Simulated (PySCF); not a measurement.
Run report: C$_{6}$H$_{9}$NO$_{2}$, NMR shielding calculation

- system: C$_{6}$H$_{9}$NO$_{2}$, SMILES CC(=O)NC1=CCOC1
- method: GIAO PBE0/pcSseg-1 NMR shielding, non-relativistic, gas phase (PySCF 2.14.0)

The geometry comes from this level: GFN2-xTB, MD frame at 250 fs, 200 K. It belongs to a series of runs on one base structure; here: MD frame at 250 fs, 200 K. Figures and captions count atoms from 1; the log counts them from 0 in places.

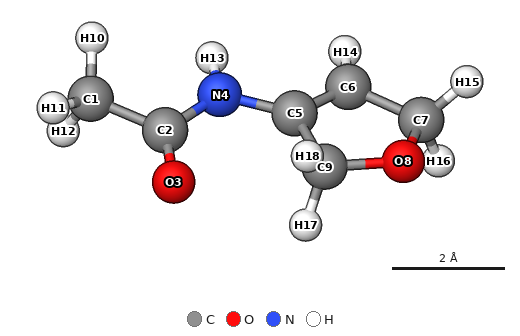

**Figure 1.** The input geometry (ball-and-stick view, seen at a tilt; atoms are numbered from 1 in the order of the input). Bond lengths as drawn: C–C 1.32 to 1.50 Å, C–H 1.08 to 1.13 Å, C–N 1.35 to 1.39 Å, C–O 1.22 to 1.44 Å and H–N 1.02 Å.

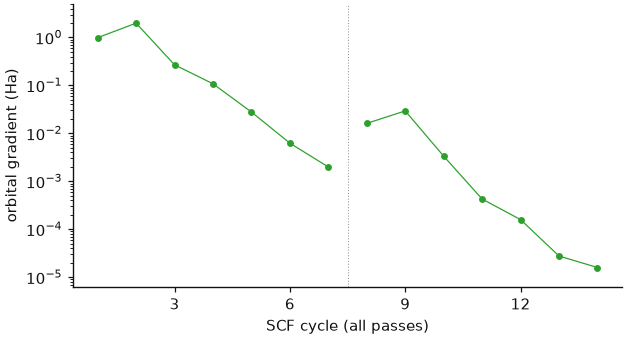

**Figure 2.** Convergence of the self-consistent field: orbital gradient against the SCF cycle. The dotted line marks the change from a coarse to the final integration grid. The first 7 cycles use a coarse grid, the final grid takes over at cycle 8, and the field converges after 14 cycles in all.

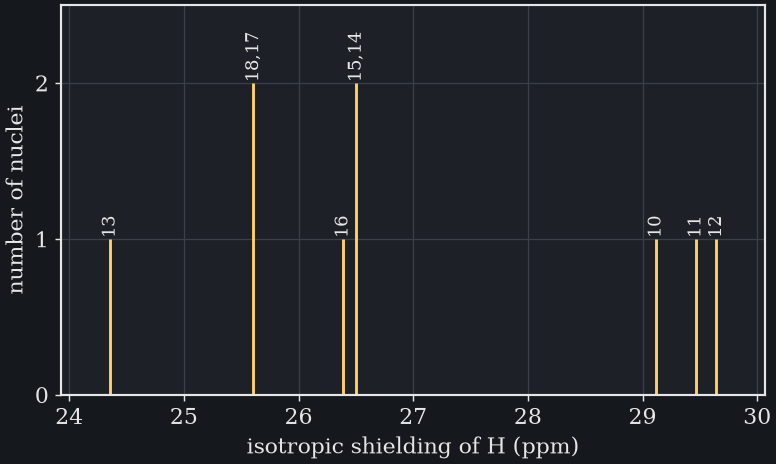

**Figure 3.** Isotropic shieldings of the hydrogen nuclei in this fixed geometry, labelled by atom number; shielding grows to the right, so chemical shift grows to the left. The least shielded is H13 (24.4 ppm), the most shielded H12 (29.6 ppm).

The input and output of the run follow.

### Input file
```
{"job": {"kind": "nmr", "xc": "PBE0", "basis": "pcSseg-1", "pop": false}, "charge": 0, "multiplicity": 1}
C     -3.117800    -0.569900     0.232100
C     -1.678600    -0.914900     0.157200
O     -1.251800    -2.006700     0.496600
N     -0.936100     0.110000    -0.311500
C      0.444200     0.042200    -0.466600
C      1.180000     0.950300    -1.086100
C      2.619400     0.530600    -1.053900
O      2.620100    -0.627000    -0.244500
C      1.292400    -1.082600     0.054500
H     -3.320500     0.538500     0.358600
H     -3.606000    -1.161900     1.011300
H     -3.638800    -0.923100    -0.644000
H     -1.304300     0.955400    -0.742900
H      0.869500     1.831200    -1.647500
H      3.356400     1.231300    -0.622100
H      2.903200     0.198600    -2.071400
H      1.094400    -2.047900    -0.472300
H      1.143100    -1.354300     1.132100
```

The first line tells a small driver script what to run in PySCF; the rest is the geometry in Å.

Run as:
```bash
OMP_NUM_THREADS=1 python <driver script> task.json out
```

### What the program printed
```
coarse grid: 15336 points
cycle   1  E = -438.4151562402  dE =  1.653e+00  |g| = 9.892e-01  |ddm| = 3.876e+00
cycle   2  E = -437.8324318374  dE =  5.827e-01  |g| = 1.984e+00  |ddm| = 2.841e+00
cycle   3  E = -438.5947986866  dE = -7.624e-01  |g| = 2.688e-01  |ddm| = 2.179e+00
cycle   4  E = -438.6078483847  dE = -1.305e-02  |g| = 1.081e-01  |ddm| = 2.775e-01
cycle   5  E = -438.6097662685  dE = -1.918e-03  |g| = 2.783e-02  |ddm| = 8.239e-02
cycle   6  E = -438.6099237081  dE = -1.574e-04  |g| = 6.239e-03  |ddm| = 2.579e-02
cycle   7  E = -438.6099306150  dE = -6.907e-06  |g| = 1.990e-03  |ddm| = 5.985e-03
final grid: 149008 points
cycle   8  E = -438.6828791520  dE = -1.419e-05  |g| = 1.616e-02  |ddm| = 3.108e-02
cycle   9  E = -438.6827655565  dE =  1.136e-04  |g| = 2.939e-02  |ddm| = 3.196e-02
cycle  10  E = -438.6829270667  dE = -1.615e-04  |g| = 3.345e-03  |ddm| = 2.279e-02
cycle  11  E = -438.6829291836  dE = -2.117e-06  |g| = 4.274e-04  |ddm| = 2.551e-03
cycle  12  E = -438.6829292139  dE = -3.030e-08  |g| = 1.590e-04  |ddm| = 4.901e-04
cycle  13  E = -438.6829292190  dE = -5.113e-09  |g| = 2.768e-05  |ddm| = 1.453e-04
cycle  14  E = -438.6829292191  dE = -1.132e-10  |g| = 1.596e-05  |ddm| = 4.291e-05
converged SCF energy = -438.6829292191

GIAO shielding tensors (ppm)
atom      isotropic    diamagn.    paramagn.     s11        s22        s33       span
  0 C      161.589     248.955     -87.367    134.309    156.427    194.031     59.722
  1 C       19.455     244.660    -225.205    -73.879     33.662     98.581    172.460
  2 O      -93.864     403.962    -497.826   -423.210   -198.519    340.136    763.346
  3 N      109.730     334.769    -225.039      5.052    146.799    177.339    172.287
  4 C       42.192     256.836    -214.644    -56.780     65.639    117.717    174.496
  5 C       79.366     256.289    -176.923      3.634    100.462    134.002    130.368
  6 C      108.709     246.006    -137.297     77.405     97.998    150.723     73.318
  7 O      298.943     396.887     -97.944    203.514    302.921    390.394    186.880
  8 C      105.239     243.917    -138.679     74.037     86.235    155.444     81.407
  9 H       29.116      28.097       1.020     24.835     28.888     33.626      8.791
 10 H       29.464      26.646       2.818     25.820     27.771     34.801      8.982
 11 H       29.643      27.162       2.482     26.783     27.713     34.434      7.651
 12 H       24.356      37.005     -12.649     18.241     25.730     29.097     10.857
 13 H       26.518      32.958      -6.439     24.811     25.604     29.140      4.328
 14 H       26.485      27.754      -1.269     22.473     24.945     32.038      9.566
 15 H       26.386      27.594      -1.208     22.299     24.908     31.952      9.654
 16 H       25.612      29.242      -3.630     20.465     26.147     30.224      9.759
 17 H       25.602      29.589      -3.986     20.931     26.327     29.548      8.617
```

### Key numbers

```json
{"quantity": "outcome", "value": "converged"}
{"quantity": "total energy", "value": "−438.682929 hartree"}
{"quantity": "HOMO", "value": "−6.34 eV"}
{"quantity": "LUMO", "value": "−0.23 eV"}
{"quantity": "dipole moment", "value": "4.90 D"}
{"quantity": "isotropic shielding, C", "value": "19.5 to 161.6 ppm"}
{"quantity": "isotropic shielding, O", "value": "−93.9 to 298.9 ppm"}
{"quantity": "isotropic shielding, N", "value": "109.7 ppm"}
{"quantity": "isotropic shielding, H", "value": "24.4 to 29.6 ppm"}
{"quantity": "hardware", "value": "1 CPU thread, shared host"}
{"quantity": "wall time", "value": "29 s"}
{"quantity": "peak memory", "value": "1 GiB"}
```

Hardware: one thread of Intel Xeon Platinum 8488C. The machine was shared with other jobs.
